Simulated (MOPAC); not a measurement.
# Single-point calculation of C$_{2}$H$_{6}$NSi$_{2}$

The run: single-point calculation of C$_{2}$H$_{6}$NSi$_{2}$, multiplicity 2, SMILES N#C[SiH]C[SiH3]. Method and program: PM7, unrestricted, dispersion built in, COSMO solvent thf (MOPAC 23.2.5).

The geometry comes from this level: GFN2-xTB.

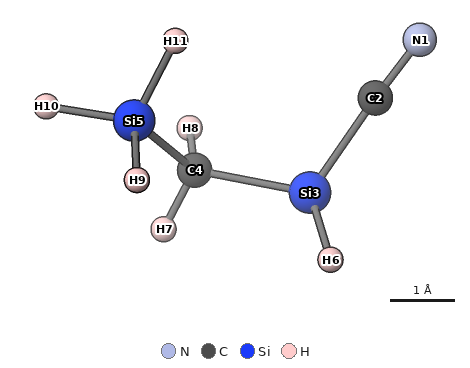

Figure 1. The structure as given in the input (ball-and-stick view, seen at a tilt; atoms are numbered from 1 in the order of the input).

Summary

```tsv
quantity	value
outcome	converged
total energy	−26.279106 hartree
dispersion energy	−0.000724 hartree
heat of formation	23.64 kcal/mol
basis functions	36
largest force	2.010 eV/Å
⟨S²⟩	0.752
dipole moment	4.76 D
hardware	1 thread of Arm Neoverse N1, 16 GiB of memory available, shared host
wall time	0.93 s
peak memory	0.12 GiB
```

Remarks

MOPAC's energies along a path are heats of formation.

Input (calc.py)
```python
from ase.calculators.mopac import MOPAC
from ase.io import read

atoms = read("mol.xyz")
calc = MOPAC(label="job", method="PM7", task="1SCF GRADIENTS EPS=7.43 THREADS=1 AUX(PRECISION=6) UHF DOUBLET", charge=0)
atoms.calc = calc
e = atoms.get_potential_energy()
print(f"heat of formation: {e:.6f} eV")
print("dipole (e A):", atoms.get_dipole_moment().round(4))
```

File mol.xyz
```
11

N      2.437080    -1.787410     1.714690
C      1.477410    -1.150970     1.623290
Si    -0.149640    -0.317200     1.574730
C     -0.971200    -0.295130    -0.126730
Si    -0.057770     0.771830    -1.423610
H     -0.177240     0.900730     2.370600
H     -1.993520     0.070990    -0.020230
H     -1.048980    -1.314210    -0.507730
H     -0.031040     2.153870    -0.937960
H     -0.787000     0.706380    -2.690220
H      1.301890     0.261110    -1.576830
```

Run as:
```bash
export ASE_MOPAC_COMMAND="mopac PREFIX.mop > /dev/null 2>&1"
python calc.py
```

What the program printed
```
heat of formation: 1.025019 eV
dipole (e A): [-0.8971  0.3779 -0.1811]
```
